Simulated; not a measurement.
# The stack of 1T-SnSe2 under Ga2Se2, shifted by two thirds of the diagonal between two gates, part 3 of 4

Aim: screening and gap of the neutral stack of 1T-SnSe2 under Ga2Se2, shifted by two thirds of the diagonal between oppositely charged gates.

Plane-wave DFT, PBE-D3(BJ), built-in PAW (the session's first sound run).

So far, gap along the path (eV): step 3 (gated layer, displacement field 0, start network) 0.435; step 4 (displacement field 0.905 V/nm) 0.363; step 5 (displacement field 1.81 V/nm) 0.290.

## 6. Gated layer, displacement field 2.71 V/nm

The input, input.yaml:

```yaml
crystal:
  lattice:
    - [3.7997727291, 0.0, 0.0]
    - [-1.8998863646, 3.290699712, 0.0]
    - [0.0, 0.0, 50.840090062]
  atoms:
    - { symbol: Se, position: [0.6666666667, 0.3333333333, 0.3914233821] }
    - { symbol: Sn, position: [0.0, 0.0, 0.4230196493] }
    - { symbol: Se, position: [0.3333333333, 0.6666666667, 0.454619227] }
    - { symbol: Se, position: [0.0, 0.0, 0.514614416] }
    - { symbol: Ga, position: [0.6666666667, 0.3333333333, 0.5374933737] }
    - { symbol: Ga, position: [0.6666666667, 0.3333333333, 0.5856128724] }
    - { symbol: Se, position: [0.0, 0.0, 0.6085766179] }
  periodic: [true, true, false]
  symmetry: { detect: true }
kpoints:
  mp_grid: { grid: [24, 24, 1] }
  band_path:
    path: [[0, 0, 0], [0.5, 0, 0], [0.33333333, 0.33333333, 0], [0, 0, 0]]
    npoints: 16
hamiltonian:
  xc: pbe
  dispersion: d3bj
scf:
  occupations: { method: fermi_dirac, width: 0.02585 }
  convergence: { dr2_threshold: 1.0e-10 }
output:
  forces: true
  eigenvalues: true
  write_potential: true
  write_density: true
  volumetric_format: npy
external_charges:
  - { charge: 0, barrier: 10, axis: 3, height: 35.44, sigma: 0.25 }
  - { charge: -0.018756, axis: 3, height: 36.94, sigma: 0.5 }
  - { charge: 0, barrier: 10, axis: 3, height: 15.4, sigma: 0.25 }
  - { charge: 0.018756, axis: 3, height: 13.9, sigma: 0.5 }
```

Started as:

```bash
dft run input.yaml --threads 4 --pin off --max-ram 12288MiB --backend cpu --events-out ev --progress --plain --runs-dir out
```

Numbers of over 12 decimals in the logs are rounded to 6 here.

Log:

```text
[...]
Crystal: 7 atoms, lattice volume = 635.700 Å³
Basis set: ecut = 420 eV, 12445 PW (Γ), exchange–correlation on 54×54×720 points (8 copies of the dense FFT grid, shifted against one another)
Bands: 63, of which v1, the nominal top of the filled ones, is band 52 counted from 1 (51 counted from 0)
Symmetry: 6 space group operations
[...]
k-points: 61 of 576 (time reversal used)
[...]
--- Band table (eV; the first three rows and the last of 61) ---
  k-point 0: bands = [... 48 lower, -6.2036, -6.1075, -6.1075, -5.7166, -4.3444, -3.5553, -2.8489, -2.8361, ... 7 higher]
  k-point 1: bands = [... 48 lower, -6.2294, -6.2219, -6.0848, -5.6501, -4.2144, -3.4497, -2.7235, -2.7045, ... 7 higher]
  k-point 2: bands = [... 48 lower, -6.4996, -6.3052, -6.0519, -5.5725, -3.9517, -3.2028, -2.4319, -2.4031, ... 7 higher]
  k-point 60: bands = [... 48 lower, -7.3133, -7.1222, -7.0263, -6.9819, -4.2543, -3.0795, -2.4537, -1.0380, ... 7 higher]
[key lines of the parts left out:]
SCF converged after 14 iterations
Free energy (F): -35471.782732 eV
Fermi energy:    -5.404676 eV
```

Wall time 2.2 min (4 threads of Arm Neoverse V2, shared host); peak memory 2.2 GiB; 8.7 min of CPU time.

Electronic bands along the path, in eV, zero at the Fermi level of the run, which the smearing sets inside the gap:

```
point  band 49  band 50  band 51  band 52  band 53  band 54  band 55  band 56
    Γ    -0.80    -0.70    -0.70    -0.31     1.06     1.85     2.56     2.57
    M    -1.98    -1.72    -1.26    -1.02     0.08     1.93     2.04     3.41
    K    -1.91    -1.72    -1.62    -1.58     1.15     2.33     2.95     4.37
    Γ    -0.80    -0.70    -0.70    -0.31     1.06     1.85     2.56     2.57
```

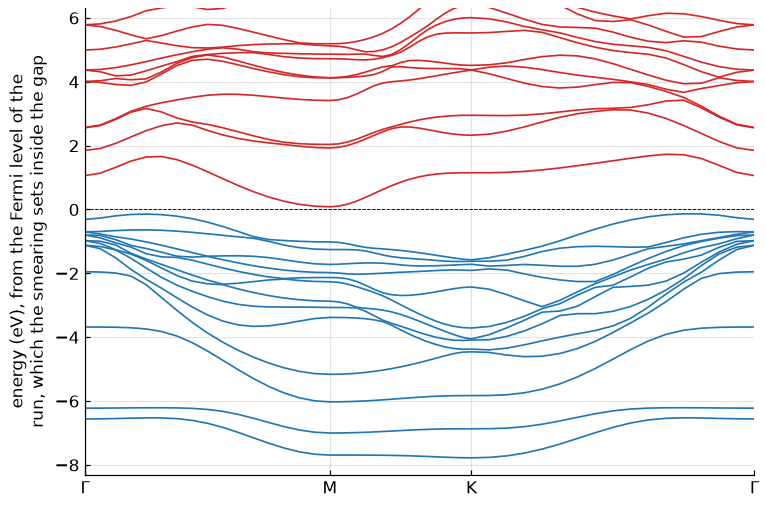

Electronic bands along the path; lines of filled and empty bands in two colours.

The gap, the smaller of path and mesh, is 0.220 eV.

## 7. Gated layer, displacement field 3.62 V/nm

Changes to input.yaml since step 6:

```diff
@@ -29,2 +29,3 @@
   eigenvalues: true
+  dos: { projected: true, e_range: [-3, 3], de: 0.01 }
   write_potential: true
@@ -32,6 +33,7 @@
   volumetric_format: npy
+  elf: true
 external_charges:
   - { charge: 0, barrier: 10, axis: 3, height: 35.44, sigma: 0.25 }
-  - { charge: -0.018756, axis: 3, height: 36.94, sigma: 0.5 }
+  - { charge: -0.025008, axis: 3, height: 36.94, sigma: 0.5 }
   - { charge: 0, barrier: 10, axis: 3, height: 15.4, sigma: 0.25 }
-  - { charge: 0.018756, axis: 3, height: 13.9, sigma: 0.5 }
+  - { charge: 0.025008, axis: 3, height: 13.9, sigma: 0.5 }
```

Log:

```text
[...]
Crystal: 7 atoms, lattice volume = 635.700 Å³
Basis set: ecut = 420 eV, 12445 PW (Γ), exchange–correlation on 54×54×720 points (8 copies of the dense FFT grid, shifted against one another)
Bands: 63, of which v1, the nominal top of the filled ones, is band 52 counted from 1 (51 counted from 0)
Symmetry: 6 space group operations
[...]
k-points: 61 of 576 (time reversal used)
[...]
--- Band table (eV; the first three rows and the last of 61) ---
  k-point 0: bands = [... 48 lower, -6.1755, -6.1365, -6.1365, -5.6990, -4.3662, -3.5451, -2.8758, -2.8189, ... 7 higher]
  k-point 1: bands = [... 48 lower, -6.2581, -6.1953, -6.1205, -5.6316, -4.2404, -3.4362, -2.7485, -2.6898, ... 7 higher]
  k-point 2: bands = [... 48 lower, -6.4853, -6.2697, -6.0901, -5.5519, -3.9858, -3.1826, -2.4562, -2.3904, ... 7 higher]
  k-point 60: bands = [... 48 lower, -7.3010, -7.0900, -7.0632, -7.0125, -4.2945, -3.0536, -2.4300, -1.0672, ... 7 higher]
[key lines of the parts left out:]
SCF converged after 16 iterations
Free energy (F): -35471.762578 eV
Fermi energy:    -5.413125 eV
```

Elapsed: 2.3 min, on 4 threads; peak memory 2.6 GiB.

Running mean over a fixed 2.7 Å (it still follows the layers) of the planar mean; beyond a gate it holds the 10 eV model barrier. The electron's electrostatic potential energy less the Fermi level by z:

```csv
z (Å),electron's electrostatic potential energy less the Fermi level (eV)
5,13.5
10,13.5
15,10.4
20,-1.96
25,1.17
30,-2.94
35,10.0
40,17.4
45,17.4
```

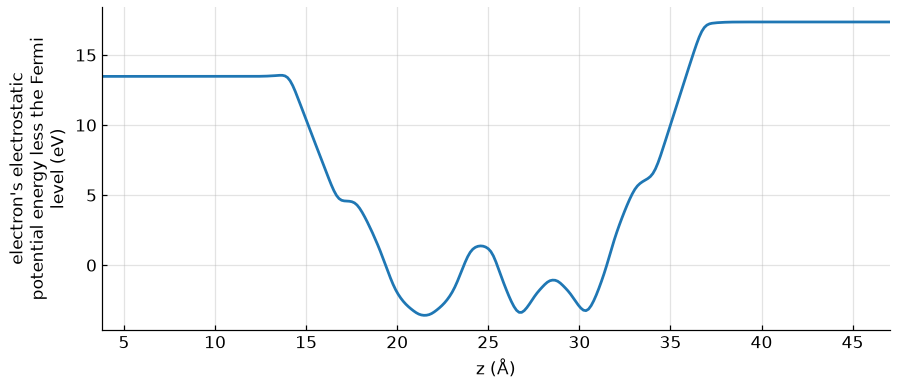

Electron's electrostatic potential energy less the Fermi level against z.

The gap, the smaller of path and mesh, is 0.159 eV.

## 8. Gated layer, displacement field -1.81 V/nm

Changes to input.yaml since step 7:

```diff
@@ -36,4 +36,4 @@
   - { charge: 0, barrier: 10, axis: 3, height: 35.44, sigma: 0.25 }
-  - { charge: -0.025008, axis: 3, height: 36.94, sigma: 0.5 }
+  - { charge: 0.012504, axis: 3, height: 36.94, sigma: 0.5 }
   - { charge: 0, barrier: 10, axis: 3, height: 15.4, sigma: 0.25 }
-  - { charge: 0.025008, axis: 3, height: 13.9, sigma: 0.5 }
+  - { charge: -0.012504, axis: 3, height: 13.9, sigma: 0.5 }
```

Log:

```text
[...]
Crystal: 7 atoms, lattice volume = 635.700 Å³
Basis set: ecut = 420 eV, 12445 PW (Γ), exchange–correlation on 54×54×720 points (8 copies of the dense FFT grid, shifted against one another)
Bands: 63, of which v1, the nominal top of the filled ones, is band 52 counted from 1 (51 counted from 0)
Symmetry: 6 space group operations
[...]
k-points: 61 of 576 (time reversal used)
[...]
--- Band table (eV; the first three rows and the last of 61) ---
  k-point 0: bands = [... 48 lower, -6.2657, -5.8856, -5.8856, -5.8491, -4.2800, -3.5985, -3.0311, -2.6213, ... 7 higher]
  k-point 1: bands = [... 48 lower, -6.3301, -6.0055, -5.8615, -5.7760, -4.1258, -3.5125, -2.9049, -2.4890, ... 7 higher]
  k-point 2: bands = [... 48 lower, -6.4704, -6.2952, -5.8275, -5.7092, -3.8044, -3.3175, -2.6112, -2.1874, ... 7 higher]
  k-point 60: bands = [... 48 lower, -7.4699, -7.3240, -6.8195, -6.7624, -4.0294, -3.2651, -2.6286, -1.2228, ... 7 higher]
[key lines of the parts left out:]
SCF converged after 17 iterations
Free energy (F): -35471.796580 eV
Fermi energy:    -5.361392 eV
```

Run time: 2.3 min. Hardware: 4 threads; peak memory 2.6 GiB.

The gap, the smaller of path and mesh, is 0.576 eV.

## 9. The series together

This step: plane-wave DFT, PBE-D3(BJ), built-in PAW; response to a displacement field between two gates.

The potential behind each gate is read from every run and counted from the uncharged case.

This step gave:

| Property | Result |
| --- | --- |
| electrostatic distance between the gates | 10.83 Å |
| geometric distance between the gates | 23.04 Å |

Electron's potential behind the upper gate less behind the lower, less the value without field. Table of step of the electron's potential energy between the gates by displacement field D/eps0:

| displacement field D/eps0 (V/nm) | step of the electron's potential energy between the gates (eV) |
| --- | --- |
| -1.81 | -1.97 |
| 0.00 | 0 |
| 0.90 | 0.984 |
| 1.81 | 1.97 |
| 2.71 | 2.94 |
| 3.62 | 3.90 |

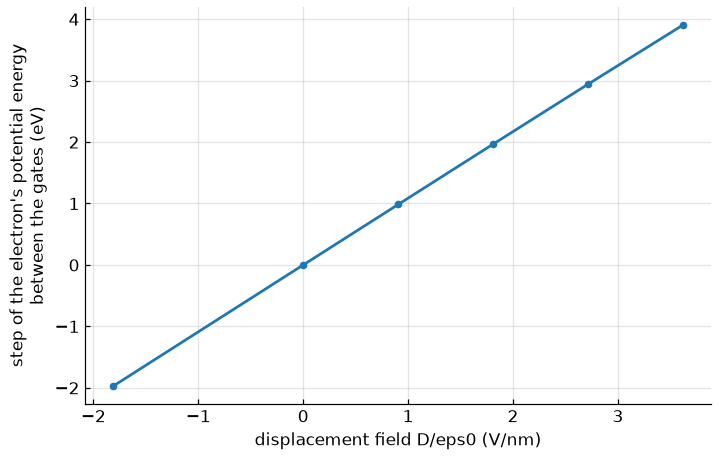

Step of the electron's potential energy between the gates against displacement field D/eps0.

The smaller of the gaps on the path and on the k-mesh, counted as 0 under 0.03 eV. Table of gap by displacement field D/eps0:

```csv
displacement field D/eps0 (V/nm),gap (eV)
-1.81,0.576
0.00,0.435
0.90,0.363
1.81,0.29
2.71,0.220
3.62,0.159
```

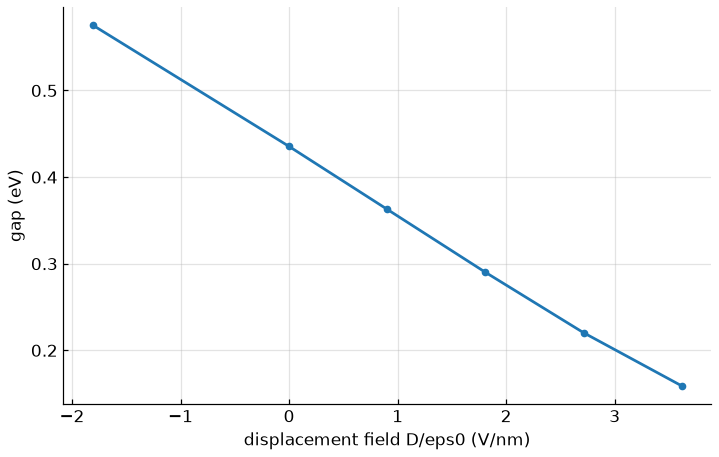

Gap, plotted against displacement field D/eps0.

By hand: 3.62 V/nm over the 23.04 Å between the sheets would give 8.34 V in vacuum; the run has 3.90 V, as over 10.79 Å.

## 10. A changed input

This step: plane-wave DFT, PBE-D3(BJ), built-in PAW, but for the change named below.

A run with a changed input: it repeats the earlier run at 0.905 V/nm with hamiltonian.xc from pbe to r2scan, scf.occupations.width from 0.02585 removed and scf.occupations.method from fermi_dirac to tetrahedron.

input.yaml, the sections that differ from step 8:

```yaml
hamiltonian:
  xc: r2scan
  dispersion: d3bj
scf:
  occupations: { method: tetrahedron }
  convergence: { dr2_threshold: 1.0e-10 }
output:
  forces: true
  eigenvalues: true
  write_potential: true
  write_density: true
  volumetric_format: npy
external_charges:
  - { charge: 0, barrier: 10, axis: 3, height: 35.44, sigma: 0.25 }
  - { charge: -0.006252, axis: 3, height: 36.94, sigma: 0.5 }
  - { charge: 0, barrier: 10, axis: 3, height: 15.4, sigma: 0.25 }
  - { charge: 0.006252, axis: 3, height: 13.9, sigma: 0.5 }
# crystal, kpoints: as in step 8
```

Log:

```text
Warning: output.forces, output.stress, relax.cell or npt_langevin: where a Kohn–Sham band that disperses or a degenerate level is filled in part under the method tetrahedron, the forces or the stress that this run publishes need not agree with its energy (scf.occupations.method in the input reference, under Limitations); prefer a smearing scheme for the forces or the stress
Warning: the engine holds no damping parameters fitted to this dispersion correction and functional, so the run takes those fitted to r2scan beside the three-body term, which d3bj leaves out (hamiltonian.dispersion, under Limitations)
[...]
Crystal: 7 atoms, lattice volume = 635.700 Å³
Basis set: ecut = 500 eV, 15893 PW (Γ), exchange–correlation on 120×120×1500 points (64 copies of the dense FFT grid, shifted against one another)
Bands: 63, of which v1, the nominal top of the filled ones, is band 52 counted from 1 (51 counted from 0)
Symmetry: 6 space group operations
[...]
k-points: 61 of 576 (time reversal used)
[...]
SCF iter   1: F=—  HF=-35536.479080 eV  |F-HF|=—  |Δ(HF+E_count)|=         —  Δρ=4.17e-3  dr2=2.81e-1  dr2_τ=1.60e-2  ethr=1.77e-3  ⟨swp⟩=13.8  Hψ=23801  notcnv=0  defer=64
[...]
SCF iter  15: F=-35536.485151 eV  HF=-35536.485151 eV  |F-HF|=1.09e-10  |Δ(HF+E_count)|=  2.98e-10  Δρ=4.35e-8  dr2=4.86e-11  dr2_τ=5.15e-13  ethr=1.00e-12  ⟨swp⟩=9.0  Hψ=21121  notcnv=0
SCF 1 converged in 15 iterations: F = -35536.485151 eV  dr2 = 4.86e-11
[...]
SCF converged after 15 iterations
Stability not checked: this state was not tested for a lower state beside it, because cold or Methfessel-Paxton smearing, or corrected tetrahedra, fill the levels in a way that the test cannot read (fill_not_monotonic; see scf.lower_state_search)
Free energy (F): -35536.485151 eV
[...]
Internal energy: -35536.485151 eV  (E = F + TS)
E sigma→0 (E₀):  -35536.485151 eV
Fermi energy:    -5.867054 eV
[...]
--- Forces (eV/Å), atoms and charges each counted from 1 ---
  atom   1  Se     0.00000000     0.00000000     0.24562821
  atom   2  Sn    -0.00000000     0.00000000     0.00526151
  atom   3  Se    -0.00000000    -0.00000000    -0.32004748
  atom   4  Se     0.00000000     0.00000000     0.28117590
  atom   5  Ga    -0.00000000     0.00000000    -0.10357506
  atom   6  Ga     0.00000000     0.00000000     0.15862422
  atom   7  Se    -0.00000000    -0.00000000    -0.26704581
  external charge   1     0.00000000     0.00000000     0.00029253
  external charge   2     0.00000000     0.00000000    -0.00028285
  external charge   3     0.00000000     0.00000000    -0.00031385
  external charge   4     0.00000000     0.00000000     0.00028281
  max |Σ_I F_I| component, the external charges' with the atoms': 1.35e-7 eV/Å
--- Band table (eV; the first three rows and the last of 61) ---
  k-point 0: bands = [... 48 lower, -6.6109, -6.3586, -6.3586, -5.9959, -4.1884, -3.4281, -2.6981, -2.5460, ... 7 higher]
  k-point 1: bands = [... 48 lower, -6.6387, -6.4615, -6.3340, -5.9461, -4.0671, -3.3319, -2.5742, -2.4193, ... 7 higher]
  k-point 2: bands = [... 48 lower, -6.7367, -6.7170, -6.2990, -5.8867, -3.8190, -3.1007, -2.2909, -2.1285, ... 7 higher]
  k-point 60: bands = [... 48 lower, -7.7099, -7.5446, -7.2819, -7.2501, -4.2019, -3.1752, -2.4133, -0.9853, ... 7 higher]
```

The job ended after 3.4 min (4 threads; peak memory 3.6 GiB; 13 min of CPU time).

Numbers from this step:

```
gap on the k-mesh                                                                   : 0.5763 eV
gap along the path                                                                  : 0.5747 eV
smallest direct gap along the path                                                  : 1.382 eV
gap, the smaller of path and mesh                                                   : 0.5747 eV
potential beyond the upper barrier and gate, less the barrier, from the Fermi level : 6.364 eV
```

Electronic bands along the path, in eV, zero at the Fermi level:

```csv
point,band 49,band 50,band 51,band 52,band 53,band 54,band 55,band 56
Γ,-0.74,-0.49,-0.49,-0.13,1.68,2.44,3.17,3.32
M,-1.96,-1.63,-1.08,-0.81,0.58,2.42,2.46,4.11
K,-1.84,-1.68,-1.41,-1.38,1.67,2.69,3.45,4.88
Γ,-0.74,-0.49,-0.49,-0.13,1.68,2.44,3.17,3.32
```

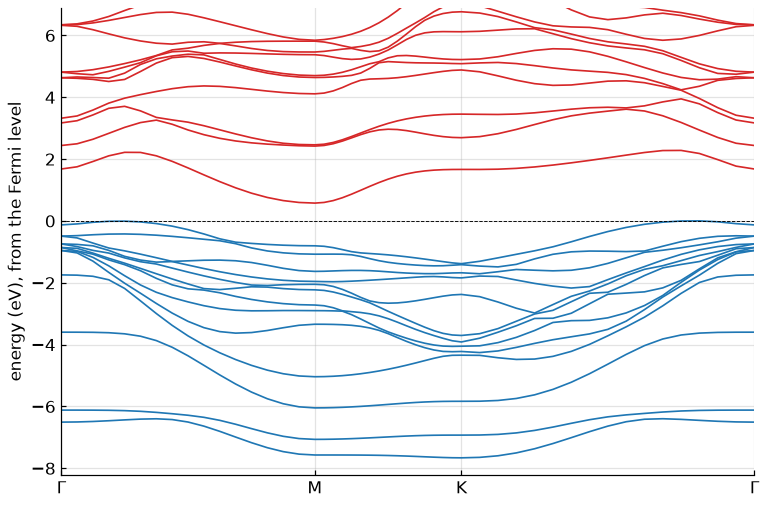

Electronic bands along the path; lines of filled and empty bands in two colours.

Force by atom:

```csv
atom,x (eV/Å),y (eV/Å),z (eV/Å),size
Se1,0.000,0.000,0.246,0.246
Sn2,0.000,0.000,0.005,0.005
Se3,0.000,0.000,-0.320,0.320
Se4,0.000,0.000,0.281,0.281
Ga5,0.000,0.000,-0.104,0.104
Ga6,0.000,0.000,0.159,0.159
Se7,0.000,0.000,-0.267,0.267
```

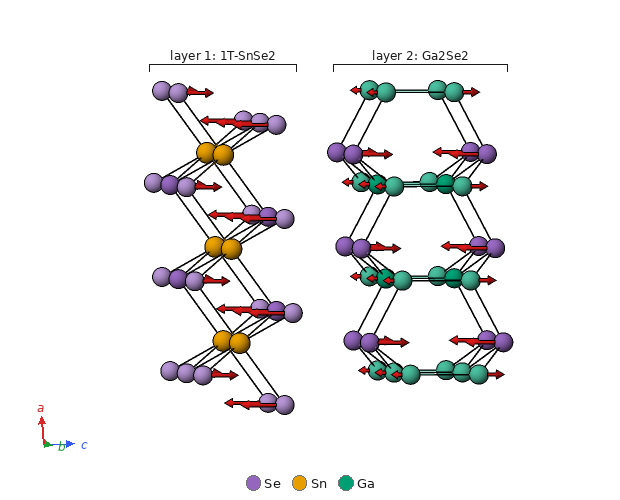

Force as arrows, the longest 0.320 eV/Å. 2×1×1 cells are drawn. Some periodic images of atoms are drawn too.

| quantity | this run | earlier run | difference |
| --- | --- | --- | --- |
| gap along the path (eV) | 0.5747 | 0.3627 | 0.21 |
| smallest direct gap along the path (eV) | 1.382 | 1.100 | 0.28 |
| potential beyond the upper barrier and gate, less the barrier, from the Fermi level (eV) | 6.364 | 5.868 | 0.50 |

What moves beyond 0.01 in its unit (for the dipole 0.5 % and 5e-5 e·Å): potential beyond the upper barrier and gate, less the barrier, from the Fermi level (+0.495 eV), smallest direct gap along the path (+0.281 eV) and gap along the path (+0.212 eV).

[end of part 3 of 4]

[Logs are printed without paths, hosts, clocks, repeated set-up lines and the standing remarks that a program may print on its own settings, such as how far it seeks lower states.]

[Hosts, paths, dates, database ids (printed as entryN), source tags and the programs' standing remarks are cut or masked in the printed files.]

[Maps of the electrostatic potential energy from the program leave out the sawtooth potential of an applied field or a dipole correction, so their vacuum need not be flat; planar profiles and work functions include it.]
